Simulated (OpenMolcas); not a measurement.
# A workflow on C4H4O2 (SMILES O=C1C=CCO1)

Aim: the energy (HF/ANO-XS-VDZ), then a single-point energy (CASSCF(2,2)/ANO-XS-VDZ), then a single-point energy (CASPT2(2,2)/ANO-XS-VDZ) of C4H4O2. 

The results are computed with OpenMolcas 26.06.

### 1 The structure to begin with

The species is C4H4O2 (10 atoms), meant as a singlet with charge 0. As SMILES, `O=C1C=CCO1`. Geometry: relaxed at GFN2-xTB.

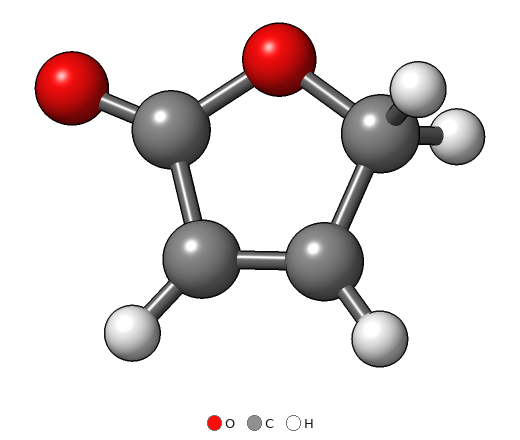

Viewed from a chosen angle; oxygen red, carbon grey, hydrogen white.

### 2 The energy at HF/ANO-XS-VDZ (DKH2) (run 1)

geom.xyz

```xyz
10

O     -2.240050    -1.171080     0.430040
C     -1.210290    -0.595090     0.231410
C      0.146340    -1.150060     0.010320
C      0.984040    -0.135380    -0.168910
C      0.219820     1.144630    -0.074260
O     -1.114050     0.758020     0.172630
H      0.341590    -2.203940     0.008790
H      2.041490    -0.154740    -0.354080
H      0.569690     1.781260     0.746620
H      0.261420     1.726380    -1.002560
```

step1.input

```
>>> EXPORT MOLCAS_PRINT=2
&GATEWAY
COORD
geom.xyz
BASIS
ANO-XS-VDZ
GROUP
NoSym
&SEWARD
RELATIVISTIC
R02E00
&SCF
PRORBITALS
0
```

Started as:

```sh
$ export MOLCAS_MEM=1860
$ pymolcas step1.input > step1.log
```

The log of the run:

```text
--- Start Module: gateway ---
[...]
--- Stop Module: gateway /rc=_RC_ALL_IS_WELL_ ---
--- Start Module: seward ---
[...]
      Basis functions           62
--- Stop Module: seward /rc=_RC_ALL_IS_WELL_ ---
[...]
--- Start Module: scf ---
[...]
       Convergence after  12 Iterations
[...]
::    Total SCF energy                               -303.5293180771
[...]
      Total spin, S                                     0.0000000000
[...]
      Total electronic charge=   44.000000
      Total            charge=   -0.000000
[...]
      Dipole Moment (debye):
      Origin of the operator (angstrom)=   -0.5800   -0.1700    0.1073
                   X=  5.8352E+00               Y=  1.2023E+00               Z= -1.0632E+00           Total=  6.0519E+00
      Quadrupole Moment (debye*angstrom):
[...]
--- Stop Module: scf /rc=_RC_ALL_IS_WELL_ ---
[...]
```

It took 2.6 s on 1 thread of Arm Neoverse V2, shared host; peak memory 0.4 GiB.

### 3 A single-point energy at CASSCF(2,2)/ANO-XS-VDZ (DKH2) (run 2)

geom.xyz is that of step 2.

step2.input

```
&gateway
  coord=geom.xyz
  basis=ANO-XS-VDZ
  group=NoSym

&seward
  relativistic=R02E00

&rasscf
  fileorb=$CurrDir/step1.ScfOrb
  spin=1
  nactel=2 0 0
  inactive=21
  ras2=2
  orblisting=Nothing
  orbappear=Compact
```

Started as:

```sh
$ export MOLCAS_MEM=1860
$ pymolcas step2.input > step2.log
```

The log of the run:

```text
--- Start Module: gateway ---
[...]
--- Stop Module: gateway /rc=_RC_ALL_IS_WELL_ ---
--- Start Module: seward ---
[...]
      Basis functions           62
--- Stop Module: seward /rc=_RC_ALL_IS_WELL_ ---
[...]
--- Start Module: rasscf ---
[...]
      Number of active orbitals                  2
[...]
      Spin quantum number                      0.0
[...]
      Active orbitals                            2
[...]
      Number of CSFs                             3
[...]
      Number of root(s) required                 1
[...]
      Convergence after 12 iterations
[...]
      printout of CI-coefficients larger than  0.05 for root  1
      energy=    -303.557180
      conf/sym  11     Coeff  Weight
             1  20   0.97849 0.95743
             3  02  -0.20631 0.04257
      Natural orbitals and occupation numbers for root  1
      sym 1:   1.914868   0.085132
      ************************************************************************************************************************
      *                                                    Final results                                                     *
[...]
::    RASSCF root number  1 Total energy:   -303.55717984
[...]
      Total electronic charge=   44.000000
      Total            charge=   -0.000000
[...]
      Dipole Moment (debye):
      Origin of the operator (angstrom)=   -0.5800   -0.1700    0.1073
                   X=  5.6876E+00               Y=  1.0092E+00               Z= -1.0311E+00           Total=  5.8678E+00
      Quadrupole Moment (debye*angstrom):
[...]
--- Stop Module: rasscf /rc=_RC_ALL_IS_WELL_ ---
[...]
```

It took 3 s on 1 thread of Arm Neoverse V2, shared host; peak memory 0.4 GiB.

### 4 A single-point energy at CASPT2(2,2)/ANO-XS-VDZ (DKH2, ipea shift 0.25 Eh, pt2 variant SS) (run 3)

geom.xyz is that of step 3.

step3.inp

```
* C4H4O2 CASPT2
>>> EXPORT MOLCAS_PRINT=2

&GATEWAY
  COORD=geom.xyz
  BASIS=ANO-XS-VDZ
  GROUP=NoSym

&SEWARD
  RELATIVISTIC=R02E00

&RASSCF
  FILEORB=$CurrDir/step2.RasOrb
  SPIN=1
  NACTEL=2 0 0
  INACTIVE=21
  RAS2=2
  ORBLISTING=Nothing
  ORBAPPEAR=Compact

&CASPT2
  IMAGINARY=0.2
```

Started as:

```sh
$ export MOLCAS_MEM=1860
$ pymolcas step3.inp > step3.log
```

The log of the run:

```text
--- Start Module: gateway ---
[...]
--- Stop Module: gateway /rc=_RC_ALL_IS_WELL_ ---
[...]
      Basis functions           62
[...]
--- Start Module: rasscf ---
[...]
      Number of active orbitals                  2
[...]
      Spin quantum number                      0.0
[...]
      Active orbitals                            2
[...]
      Number of CSFs                             3
[...]
      Number of root(s) required                 1
[...]
      Convergence after  4 iterations
[...]
      printout of CI-coefficients larger than  0.05 for root  1
      energy=    -303.557180
      conf/sym  11     Coeff  Weight
             1  20   0.97849 0.95743
             3  02  -0.20631 0.04257
      Natural orbitals and occupation numbers for root  1
      sym 1:   1.914869   0.085131
      ************************************************************************************************************************
      *                                                    Final results                                                     *
[...]
::    RASSCF root number  1 Total energy:   -303.55717985
[...]
      Total electronic charge=   44.000000
      Total            charge=   -0.000000
[...]
      Dipole Moment (debye):
      Origin of the operator (angstrom)=   -0.5800   -0.1700    0.1073
                   X=  5.6876E+00               Y=  1.0092E+00               Z= -1.0311E+00           Total=  5.8678E+00
      Quadrupole Moment (debye*angstrom):
[...]
--- Stop Module: rasscf /rc=_RC_ALL_IS_WELL_ ---
[...]
--- Start Module: caspt2 ---
[...]
      E2 (Variational):          -0.5444499750
      Total energy:            -304.1016298200
[...]
      Reference weight:           0.83648
[...]
::    CASPT2 Root  1     Total energy:   -304.10162982
[...]
--- Stop Module: caspt2 /rc=_RC_ALL_IS_WELL_ ---
[...]
```

Wall time 2.9 s (1 thread of Arm Neoverse V2, shared host); peak memory 0.4 GiB.

### 5 What came out

| quantity | value |
| --- | --- |
| run 1, HF/ANO-XS-VDZ: total energy | -303.52932 Eh |
| run 1, HF/ANO-XS-VDZ: dipole moment | 6.05 D |
| run 1, HF/ANO-XS-VDZ: HOMO energy | -11.02 eV |
| run 1, HF/ANO-XS-VDZ: LUMO energy | 2.32 eV |
| run 1, HF/ANO-XS-VDZ: HOMO–LUMO gap | 13.34 eV |
| run 2, CASSCF(2,2)/ANO-XS-VDZ: total energy | -303.55718 Eh |
| run 2, CASSCF(2,2)/ANO-XS-VDZ: dipole moment (CASSCF density) | 5.87 D |
| run 3, CASPT2(2,2)/ANO-XS-VDZ: total energy | -304.10163 Eh |
| run 3, CASPT2(2,2)/ANO-XS-VDZ: dipole moment (CASSCF density) | 5.87 D |

**Reading.** Mulliken charges (run 1, HF/ANO-XS-VDZ) run from -0.56 on O6 to +0.55 on C2; they depend strongly on the basis. Mulliken charges (run 2, CASSCF(2,2)/ANO-XS-VDZ) run from -0.56 on O6 to +0.55 on C2. Mulliken charges (run 3, CASPT2(2,2)/ANO-XS-VDZ) of the CASSCF density run from -0.56 on O6 to +0.55 on C2.
